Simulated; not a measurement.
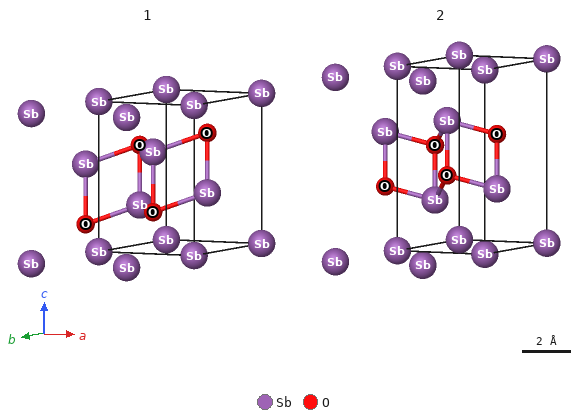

Two geometries of solid Sb₃O₂ (built on the A-type sesquioxide_164 type) (coarse preliminary run), drawn at one scale. One is the start of a relaxation, the other its converged end. A ball-and-stick model of the cell of the calculation, repeated 1 × 2 × 1 with one cell outlined, seen from a free direction.

These are results of DFT PBE, scalar-relativistic, plane waves, PAW, not measurements. Set-up: plane-wave cutoff 420 eV; k-point mesh 6 × 6 × 4; occupations gaussian; smearing width 0.1 eV; no spin polarisation; cell and atoms relaxed; force threshold 0.04 eV/Å; at most 70 steps.

Which one is relaxed?

Structure 2 is the relaxed one. Case: anti-A-type sesquioxide type (P-3m1, No. 164). The largest moves relative to the cell, 1.19 Å, are those of O atoms. Largest moves by element: O 1.19 Å, Sb 0.37 Å. The volume changes by +3.5 %, with a = b 4.153 → 3.813 Å (−8.2 %), c 6.461 → 7.933 Å (+22.8 %). Some distances before and after: O–Sb 2.584 → 2.357 Å, O–Sb 2.501 → 2.306 Å. The space group stays P-3m1 (No. 164). The energy falls by 751 meV per atom in 16 accepted moves (18 points after the start). Largest force component: 1.5 eV/Å at the start, 0.015 eV/Å at the end. The pressure goes from 2.37 to 0.07 GPa. At 2 points the geometry stayed and the basis and grid were re-selected for the new cell (energy shift of 22.0 meV per atom at most each time). The run took 45 s on 1 thread of Intel(R) Xeon(R) 6975P-C (Granite Rapids) (shared host), peak memory 0.45 GiB.
